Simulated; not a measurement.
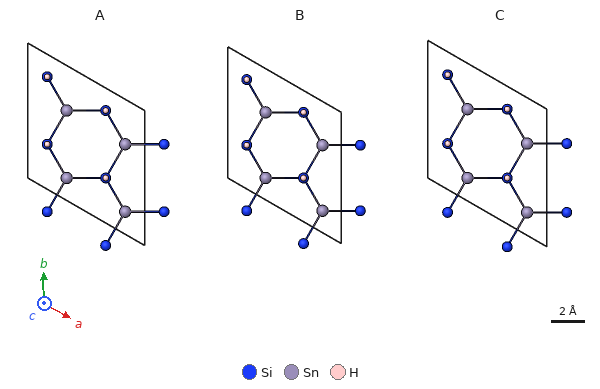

3 geometries from one relaxation of a slab of composition SiSnH2 (coarse preliminary run), in shuffled order. The picture is a ball-and-stick view of the 2 × 2 repeat of the cell, outlined in the plane, without the vacuum, seen along the c axis.

Theory: DFT PBE+D3(BJ), scalar-relativistic, plane waves, PAW. Settings: plane-wave cutoff 420 eV; k-point mesh 6 × 6 × 1; occupations gaussian; smearing width 0.1 eV; no spin polarisation; cell and atoms relaxed; force threshold 0.05 eV/Å; at most 80 steps.

> Order the frames from highest to lowest energy.

B, A, C. They are steps 0, 1, 7, at +0.195 eV per cell of the calculation, +34.2 meV per cell of the calculation relative to the last. The energy falls by 0.195 eV per cell of the calculation in 5 accepted moves (7 points after the start). The largest force component goes from 1.5 to 0.0013 eV/Å. The SCF was repeated twice at an unchanged geometry on a basis and grid sized afresh for the cell, which shifted the energy by 4.5 meV per cell of the calculation at most. An H atom moves most relative to the cell and the layer's centre: 0.043 Å along the normal (+c). By element the largest moves are H 0.043 Å, Si 0.039 Å, Sn 0.014 Å. In the plane the drawn cell goes a 8.165 → 8.563 Å (+4.9 %), b 8.165 → 8.563 Å (+4.9 %). Near-neighbour distances that change, for instance: Si–Sn 2.500 → 2.592 Å, H–Si 1.420 → 1.502 Å, H–Sn 1.700 → 1.731 Å.

Run time: the PBE+D3(BJ) cell relaxation behind this (4 atoms in its input) needed 43 s on one thread (processor not recorded). Command: `dft run input.yaml --threads 1 --pin off --max-ram 3072MiB --backend cpu --events-out ev --progress --plain --runs-dir out`. The program was a development build.
